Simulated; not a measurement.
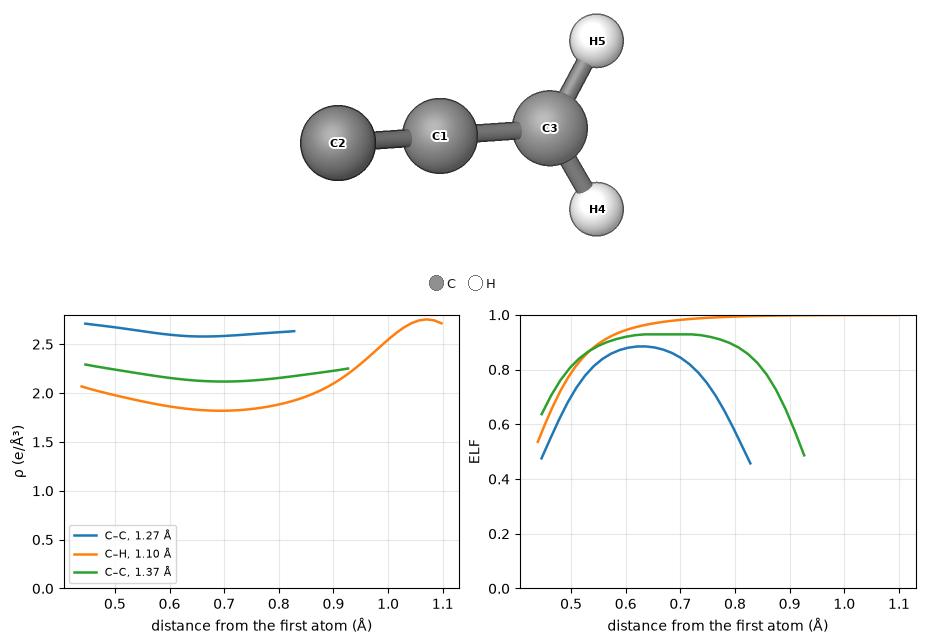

The picture shows: C$_{3}$H$_{2}$ (SMILES [C]#C[CH2-]) (charge −1, doublet). Total electron density and ELF along straight lines between neighbouring atoms. The curves leave out the atomic cores. The structure is drawn too.

Geometry: PBE0-D3(BJ)/def2-SVPD; the highest occupied orbital lies above zero, a sign that basis and functional describe the outermost electron poorly.

Theory: isolated molecule in a Gaussian basis; Kohn-Sham density functional theory, functional PBE0.

The calculation's input:

```
crystal:
  periodic: [false, false, false]
  atoms:
    - symbol: C
      position_ang: [0.072945, 0.168774, -0.003112]
    - symbol: C
      position_ang: [-0.364186, 1.291039, 0.412144]
    - symbol: C
      position_ang: [0.543968, -1.040485, -0.450568]
    - symbol: H
      position_ang: [-0.041611, -1.682412, -1.121349]
    - symbol: H
      position_ang: [1.529754, -1.426186, -0.160084]
basis:
  gaussian: {orbitals: def2-TZVPD}
total_charge: -1
magnetization: {spin_polarized: true, initial_magnetization: 1}
hamiltonian: {xc: pbe0}
output: {forces: true, orbitals: {seedname: orbitals}}
```

Command:

```sh
dft run input.yaml --threads 1 --pin off --max-ram 2610MiB --events-out events.jsonl --progress --plain --runs-dir runs
```

### Compare the contacts.

C–C (1.27 Å): ρ is about 2.6 e/Å³ halfway; the ELF peaks at about 0.90 between the atoms; a short, multiple covalent bond.
C–H (1.10 Å): ρ is about 1.9 e/Å³ halfway; the ELF climbs to about 1 towards the hydrogen, as it does in any bond to H (a covalent bond by its length).
C–C (1.37 Å): ρ at the midpoint is about 2.1 e/Å³; the ELF peaks at about 0.95 between the atoms: localised, covalent bonding.

Run time: the run behind this (5 atoms in its input) took 6.9 s of wall time on one thread of Intel Xeon at 2.5 GHz (Skylake/Cascade Lake). The host was shared, so the time is rough. The program was a development build.
